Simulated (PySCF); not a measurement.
```xyz
11

C    -1.2933    0.3125    0.2092
C    -0.2255   -0.7176   -0.1635
C     1.1476   -0.1567    0.1050
O     1.8762   -0.4813    1.0027
O     1.4816    0.7899   -0.7830
H    -2.2827   -0.0921    0.0129
H    -1.2244    0.5648    1.2647
H    -1.1632    1.2187   -0.3770
H    -0.3501   -1.6253    0.4265
H    -0.3014   -0.9558   -1.2250
H     2.3568    1.1535   -0.5763
```

Geometry: GFN2-xTB.

Method: PySCF, PBE0/pcSseg-1, SCF density, gas phase, non-relativistic.

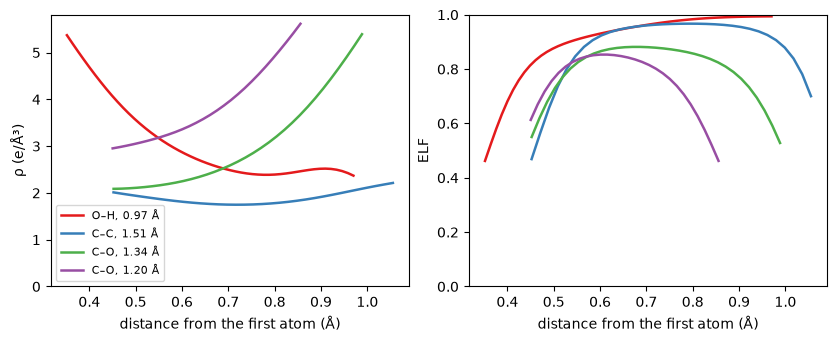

C₃H₆O₂ (Propanoic Acid). Total electron density and electron localisation function along straight lines between neighbouring atoms. The curves leave out the atomic cores.

What kind of bonding do the profiles show?

O–H (0.97 Å): ρ is about 3.7 e/Å³ halfway; the ELF climbs to about 1 towards the hydrogen, as it does in any bond to H; a covalent bond by its length.
C–C (1.51 Å): ρ is about 1.8 e/Å³ halfway; the ELF peaks at about 0.95 between the atoms: localised, covalent bonding.
C–O (1.34 Å): ρ at the midpoint is about 2.5 e/Å³; the ELF peaks at about 0.90 between the atoms (a shared but strongly polarised pair).
C–O (1.20 Å): ρ is about 3.4 e/Å³ halfway; the ELF peaks at about 0.85 between the atoms (a short, multiple covalent bond).

Run time: the PBE0/pcSseg-1 NMR shielding run behind this (11 atoms in its input) needed 14 s of wall time on one thread of Arm Neoverse N1, with a peak memory of 0.51 GiB. The host was shared with other jobs.
